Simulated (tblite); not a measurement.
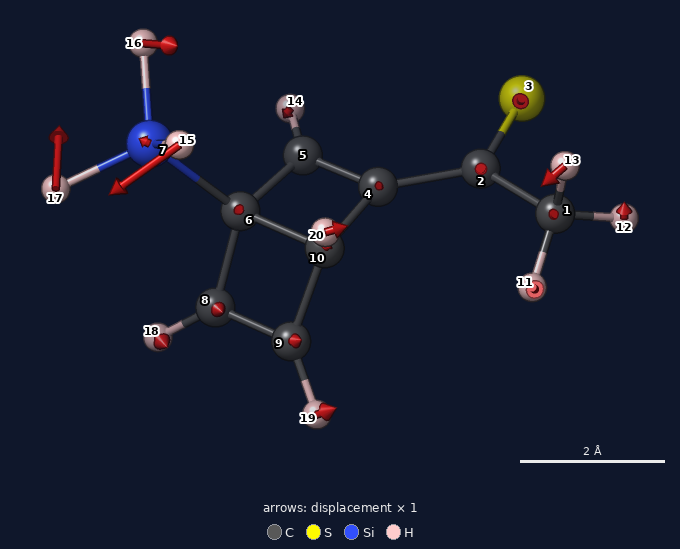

This is a relaxation of C$_{8}$H$_{10}$SSi. The starting structure is drawn; red arrows show the displacements, at their true length. The two geometries are superimposed by the best rigid fit.

A ball-and-stick model, seen face on.

These are results of GFN2-xTB geometry optimisation, gas phase in tblite, not measurements. 

> What did the optimiser do to the structure, and how much energy did it gain?

Over 183 geometry steps the energy falls by 18.0 kcal/mol. H15 moves most after the best rigid fit: 1.25 Å. By element the largest moves are H 1.25 Å, S 0.29 Å, C 0.26 Å, Si 0.18 Å. Among the contacts that change: C6–C10 1.490 → 1.566 Å, C6–C8 1.454 → 1.516 Å, C5–C6 1.457 → 1.499 Å, C6–Si7 1.849 → 1.889 Å. Bond angles that change, for instance: C6–C10–H20 115.4° → 124.6°, Si7–C6–C10 116.6° → 123.3°, H11–C1–H13 113.9° → 107.7°. Among other motions, torsion angles change about C6–Si7 by about 55°, C1–C2 by about 25°.

Cost: the GFN2-xTB geometry optimisation behind this (20 atoms in its input) needed 3.4 s (wall time) on one thread of Arm Neoverse N1, with a peak memory of 0.18 GiB. The host was shared, so the time is rough.
